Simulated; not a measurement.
# SiH2Br− (SMILES [SiH2-]Br): levels of theory compared

Aim: a comparison of 6 runs (UHF/STO-3G, PBE0/STO-3G, SVWN5/STO-3G, UPBE/STO-3G, r2SCAN0/STO-3G, revPBE/STO-3G) of SiH2Br−. 

Program for the calculation: unnamed code.

4 further runs of the same task are left out: 2 that didn't finish, 2 set aside as unsound or not needed.

### 1 The structure to begin with

SiH2Br− has 4 atoms, charge -1, and is taken as a singlet. As SMILES, `[SiH2-]Br`. The H3–Si1 distance was set to 1.871 Å, away from the relaxed value.

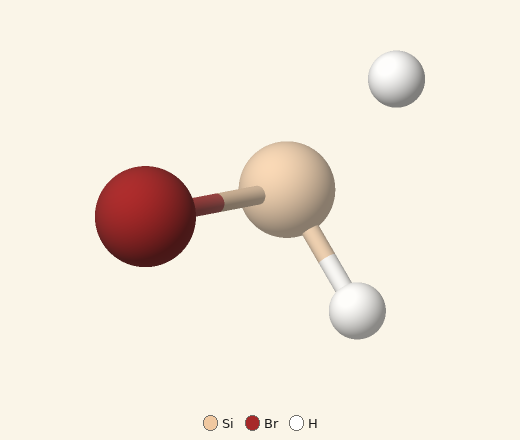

Viewed from a chosen angle; silicon light orange, bromine red, hydrogen white.

### 2 A single-point energy at UHF/STO-3G (run 1)

Contents of run.yaml:

```yaml
crystal:
  periodic: [false, false, false]
  atoms:
    - {symbol: Si, position_ang: [0.062503, -0.296269, -0.889586]}
    - {symbol: Br, position_ang: [1.942173, -0.224619, 0.640894]}
    - {symbol: H, position_ang: [-1.209900, -0.529990, 0.461390]}
    - {symbol: H, position_ang: [-0.031387, 1.191101, -1.023236]}
basis:
  gaussian:
    orbitals: STO-3G
total_charge: -1
magnetization:
  spin_polarized: true
hamiltonian:
  xc: hf
accuracy: high
```

The run is started by

```bash
$ dft run run.yaml --threads 1 --pin off --max-ram 2610MiB --events-out events.jsonl --progress --plain --runs-dir runs
```

The program printed:

```text
Warning: RAYON_NUM_THREADS=1 ignored (pool sized by the plan → 1); use --threads N
Functional definition: HF
  name "HF"
  exchange = exact_x
  correlation = 0
412 factors; integrals over basis functions are off by at most 1.1e-8 eV
mean field evaluation 1: about -77041.7017 eV, gradient 7.4e0 eV
mean field evaluation 2: about -77041.7490 eV, gradient 7.4e0 eV
mean field evaluation 4: about -77042.4727 eV, gradient 4.4e-1 eV
mean field evaluation 8: about -77042.4749 eV, gradient 5.2e-6 eV
mean field -77042.47494273 eV, -2831.2587328801 hartree, gradient 2.3e-8 eV, S^2 0.000000; 0 other end points of the search recorded, 0 dependent functions left out
reference -77042.47494273 eV, -2831.2587328801 hartree; 26, 26 occupied and 3, 3 virtual orbitals, 412 factors
Total energy: -77042.47494273 eV, -2831.2587328801 hartree
```

Wall time 0.33 s (1 thread of Arm Neoverse V1, shared host).

### 3 A single-point energy at PBE0/STO-3G (run 2)

Contents of in.yaml:

```yaml
crystal:
  periodic: [false, false, false]
  atoms:
    - symbol: Si
      position_ang: [0.062503, -0.296269, -0.889586]
    - symbol: Br
      position_ang: [1.942173, -0.224619, 0.640894]
    - symbol: H
      position_ang: [-1.209900, -0.529990, 0.461390]
    - symbol: H
      position_ang: [-0.031387, 1.191101, -1.023236]
basis:
  gaussian:
    orbitals: STO-3G
total_charge: -1
hamiltonian:
  xc: pbe0
accuracy: high
```

The run is started by

```bash
$ dft run in.yaml --threads 1 --pin off --max-ram 2610MiB --events-out events.jsonl --progress --plain --runs-dir runs
```

The program printed:

```text
Warning: RAYON_NUM_THREADS=1 ignored (pool sized by the plan → 1); use --threads N
Functional definition: PBE0
  name "PBE0"
  parameter a = 0.25
  parameter kappa = 0.804
  parameter beta = 0.06672455060314922
  exchange = (1 - a)*pbe_x(kappa = kappa, mu = beta*pi^2/3) + a*exact_x
  correlation = pbe_c(beta = beta)
412 factors; integrals over basis functions are off by at most 1.1e-8 eV
mean field evaluation 1: about -77084.7573 eV, gradient 1.5e1 eV
mean field evaluation 2: about -77084.7655 eV, gradient 1.5e1 eV
mean field evaluation 4: about -77085.9083 eV, gradient 1.2e-1 eV
mean field evaluation 8: about -77085.8870 eV, gradient 6.3e-4 eV
mean field -77085.88703808 eV, -2832.8540979586 hartree, gradient 1.4e-8 eV, S^2 0.000000; 0 other end points of the search recorded, 0 dependent functions left out
reference -77085.88703936 eV, -2832.8540980056 hartree; 26, 26 occupied and 3, 3 virtual orbitals, 412 factors
Total energy: -77085.88703936 eV, -2832.8540980056 hartree
```

Run time: 1.4 s. Hardware: 1 thread of Arm Neoverse V1, shared host; peak memory 0.096 GiB.

Runs 3 to 5 aren't shown in full; the table further down has their settings and results.

### 4 The energy at revPBE/STO-3G (run 6)

run.yaml, as its differences from that of step 2:

```diff
@@ -8,9 +8,5 @@
 basis:
-  gaussian:
-    orbitals: STO-3G
+  gaussian: {orbitals: STO-3G}
 total_charge: -1
-magnetization:
-  spin_polarized: true
-hamiltonian:
-  xc: hf
+hamiltonian: {xc: {name: revPBE}}
 accuracy: high
```

The run is started by

```bash
$ dft run run.yaml --threads 1 --pin off --max-ram 2610MiB --events-out events.jsonl --progress --plain --runs-dir runs
```

The program printed:

```text
Warning: RAYON_NUM_THREADS=1 ignored (pool sized by the plan → 1); use --threads N
Functional definition: revPBE
  name "revPBE"
  parameter kappa = 1.245
  parameter beta = 0.06672455060314922
  exchange = pbe_x(kappa = kappa, mu = beta*pi^2/3)
  correlation = pbe_c(beta = beta)
412 factors; integrals over basis functions are off by at most 1.1e-8 eV
mean field evaluation 1: about -77085.6527 eV, gradient 1.8e1 eV
mean field evaluation 2: about -77083.6111 eV, gradient 2.7e1 eV
mean field evaluation 4: about -77087.2190 eV, gradient 6.5e-1 eV
mean field evaluation 8: about -77087.1825 eV, gradient 7.4e-3 eV
mean field evaluation 16: about -77087.1825 eV, gradient 1.7e-8 eV
mean field -77087.18245157 eV, -2832.9017035264 hartree, gradient 1.7e-8 eV, S^2 0.000000; 0 other end points of the search recorded, 0 dependent functions left out
reference -77087.18245370 eV, -2832.9017036044 hartree; 26, 26 occupied and 3, 3 virtual orbitals, 412 factors
Total energy: -77087.18245370 eV, -2832.9017036044 hartree
```

Wall time 1.3 s (1 thread of Arm Neoverse V1, shared host); peak memory 0.098 GiB.

### 5 The series

```csv
run,level,energy (Eh),wall time
1,UHF/STO-3G,-2831.258733,0.33 s
2,PBE0/STO-3G,-2832.854098,1.4 s
3,SVWN5/STO-3G,-2828.212837,0.83 s
4,UPBE/STO-3G,-2832.586556,2.2 s
5,r2SCAN0/STO-3G,-2833.336426,3.9 s
6,revPBE/STO-3G,-2832.901704,1.3 s
```

### 6 Summary of results

```
           quantity           value
run 6: total energy  -2832.90170 Eh
```

Totals of different functionals can't be ranked against each other. In runs 1, 2, 3, 4, 5, 6 the basis is minimal, so the values are rough. All runs together took 10 s, the longest 3.9 s.
